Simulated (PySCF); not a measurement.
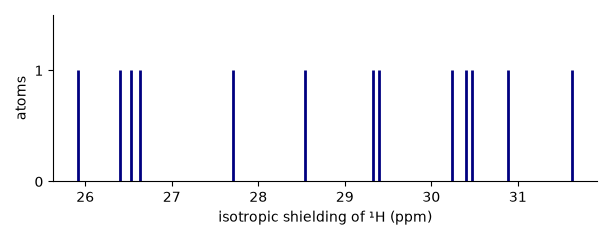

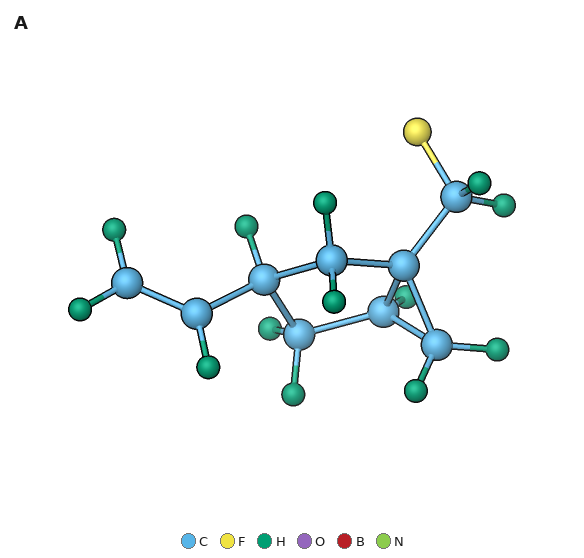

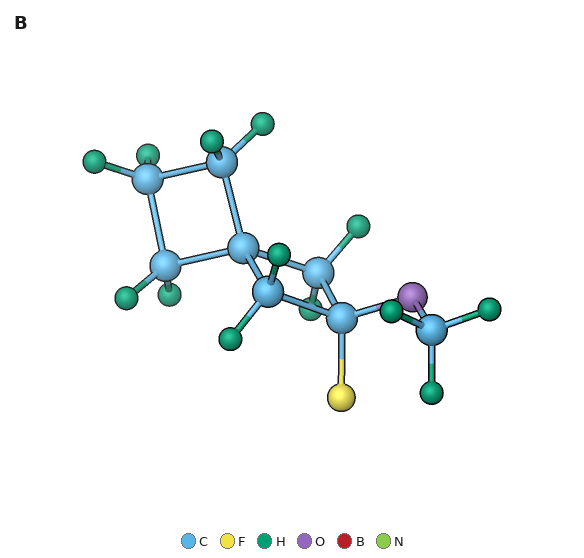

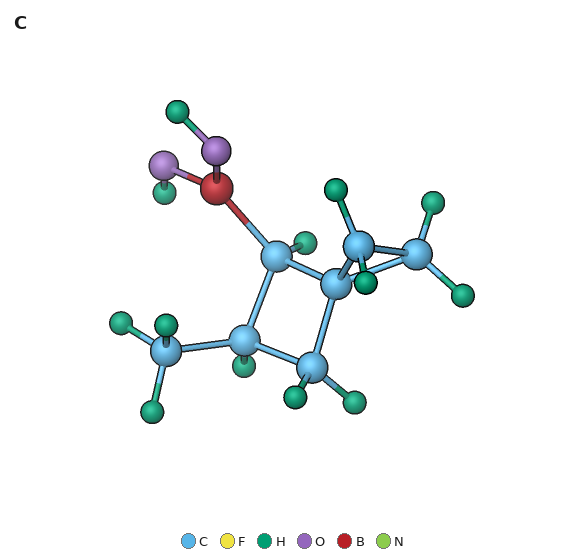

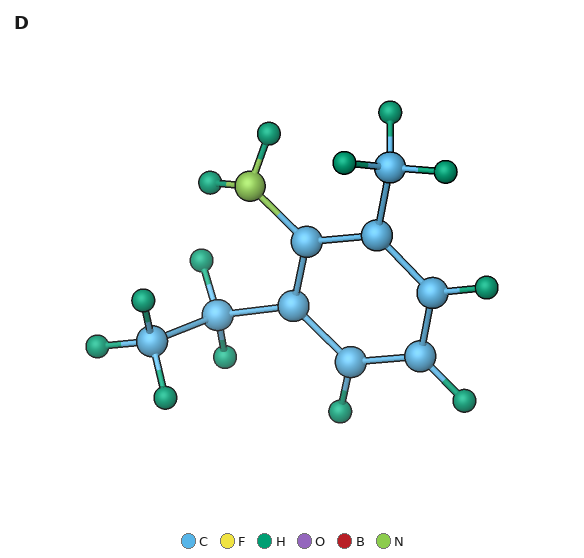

The sticks are computed shieldings of one of the molecules, for one fixed geometry (GFN2-xTB) with near-equal lines merged to their mean. Low shielding means a high chemical shift. Method: GIAO PBE0/pcSseg-1 NMR shielding, non-relativistic, gas phase (PySCF 2.14.0).

> Match the spectrum to a structure.

A, `C=C[C@@H]1C[C@@H]2C[C@]2(CF)C1`. Its 13 H atoms give lines at 25.92, 26.40, 26.52, 26.63, 27.70, 28.54, 29.32, 29.39, 30.23, 30.40, 30.47, 30.88, 31.63 ppm.

The geometry is semi-empirical. Around B such bond lengths and angles can be off by a tenth of an ångström or more and by several degrees, and values that hang on the shape move with them.

Cost: 4 timed runs behind this (PBE0/pcSseg-1 NMR shielding; inputs of 23 atoms) took 51 to 57 s of wall time each, on one thread (processor not recorded).
